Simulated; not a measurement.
## Single-point calculation, with input and output: TaBO (charge −1)

System: TaBO, charge −1, multiplicity 4.
Method: UKS PBE-D4/def2-SVPD.

The geometry comes from this level: PBE0-D4/def2-TZVPPD.

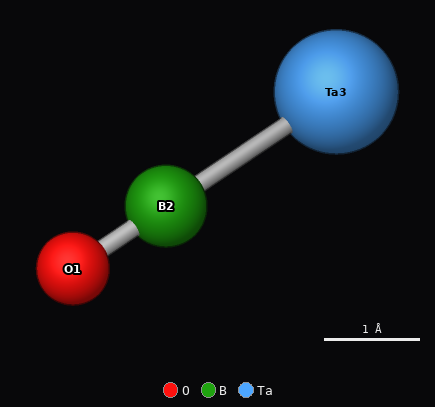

Figure 1. The structure (ball-and-stick view, seen at an oblique angle; atoms are numbered from 1 in the order of the input). Sticks mark near contacts.

The input:
```yaml
crystal:
  periodic: [false, false, false]
  atoms:
    - { symbol: O, position_ang: [0.0, 0.0, -1.57127984] }
    - { symbol: B, position_ang: [0.0, 0.0, -0.34038439] }
    - { symbol: Ta, position_ang: [0.0, 0.0, 1.91166423] }
magnetization:
  spin_polarized: true
  initial_magnetization: 3
total_charge: -1
basis:
  gaussian: { orbitals: def2-SVPD }
hamiltonian:
  xc: pbe
  dispersion: d4
```

Hardware: 4 threads of AMD EPYC (Zen 4), 64 GiB of memory available, shared host.

Run as:
```bash
dft run input.yaml --threads 4 --pin off --max-ram 10240MiB --backend cpu --events-out ev --progress --plain --runs-dir out
```

The program's output:
```
Engine: dft, x86_64-unknown-linux-gnu
Functional definition: PBE
  parameter kappa = 0.804
  parameter beta = 0.06672455060314922
  exchange = pbe_x(kappa = kappa, mu = beta*pi^2/3)
  correlation = pbe_c(beta = beta)
660 factors; their error is unknown
mean field evaluation 1: about -4267.9561 eV, gradient 1.1e1 eV
mean field evaluation 2: about -4265.2127 eV, gradient 2.5e1 eV
mean field evaluation 4: about -4268.7821 eV, gradient 2.3e0 eV
mean field evaluation 8: about -4268.8185 eV, gradient 6.4e-2 eV
mean field evaluation 16: about -4268.7818 eV, gradient 1.8e-4 eV
mean field evaluation 32: about -4267.4917 eV, gradient 5.7e-2 eV
mean field evaluation 64: about -4268.3300 eV, gradient 5.3e-1 eV
mean field evaluation 96: about -4266.0391 eV, gradient 9.1e0 eV
mean field evaluation 128: about -4267.1994 eV, gradient 2.3e0 eV
mean field evaluation 160: about -4267.5256 eV, gradient 2.2e-1 eV
mean field -4268.78184958 eV, -156.8748394877 hartree, gradient 9.7e-6 eV, S^2 3.781844; 10 other end points of the search recorded, 0 dependent functions left out
reference -4268.78188212 eV, -156.8748406835 hartree; 15, 12 occupied and 63, 66 virtual orbitals, 660 factors
Total energy: -4268.86691350 eV, -156.8779655293 hartree
```

Summary:

```json
{"quantity": "outcome", "value": "converged"}
{"quantity": "total energy", "value": "−4268.8669 eV"}
{"quantity": "mean-field energy", "value": "−4268.7819 eV"}
{"quantity": "⟨S²⟩", "value": "3.782"}
{"quantity": "SCF solution under orbital rotations", "value": "stable"}
{"quantity": "wall time", "value": "6.4 s (CPU time 23 s)"}
{"quantity": "peak memory", "value": "0.19 GiB"}
```
